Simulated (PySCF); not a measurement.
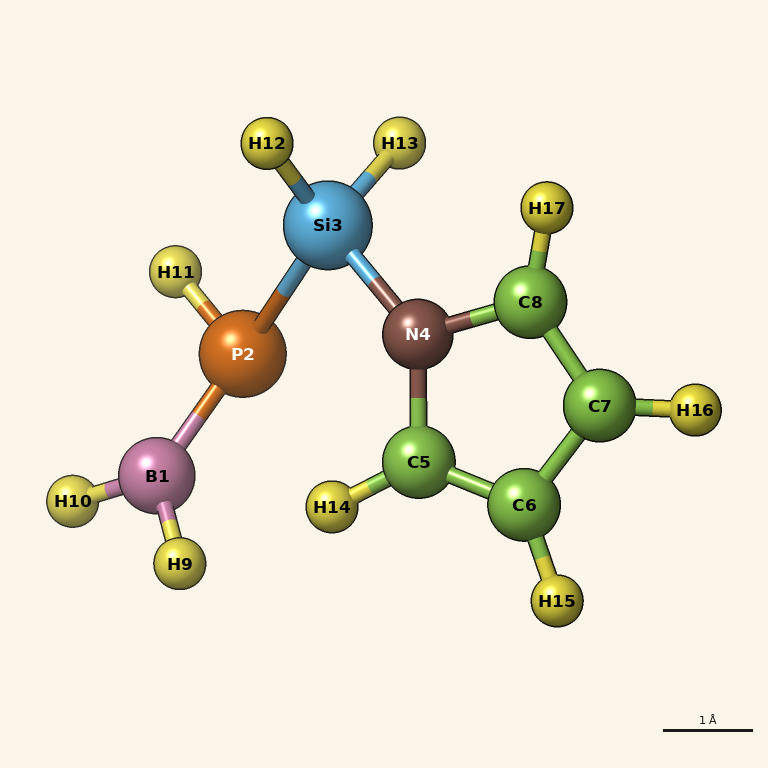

Geometry: a frame of a GFN2-xTB molecular-dynamics simulation, not a minimum.

Give these bond angles: P2–Si3–H12, P2–Si3–H13, Si3–N4–C8, N4–Si3–H12, N4–C5–C6, N4–C5–H14, N4–C8–H17, C5–N4–C8, C5–C6–C7, C5–C6–H15, C6–C7–C8, C7–C6–H15.

```tsv
angle	degrees
P2–Si3–H12	127.8
P2–Si3–H13	99.4
Si3–N4–C8	119.8
N4–Si3–H12	113.9
N4–C5–C6	110.4
N4–C5–H14	116.5
N4–C8–H17	117.7
C5–N4–C8	105.5
C5–C6–C7	108.3
C5–C6–H15	129.5
C6–C7–C8	106.3
C7–C6–H15	122.0
```

Time and hardware: the PBE0/pcSseg-1 NMR shielding run behind this (17 atoms in its input) needed 87 s of wall time on one thread (processor not recorded).
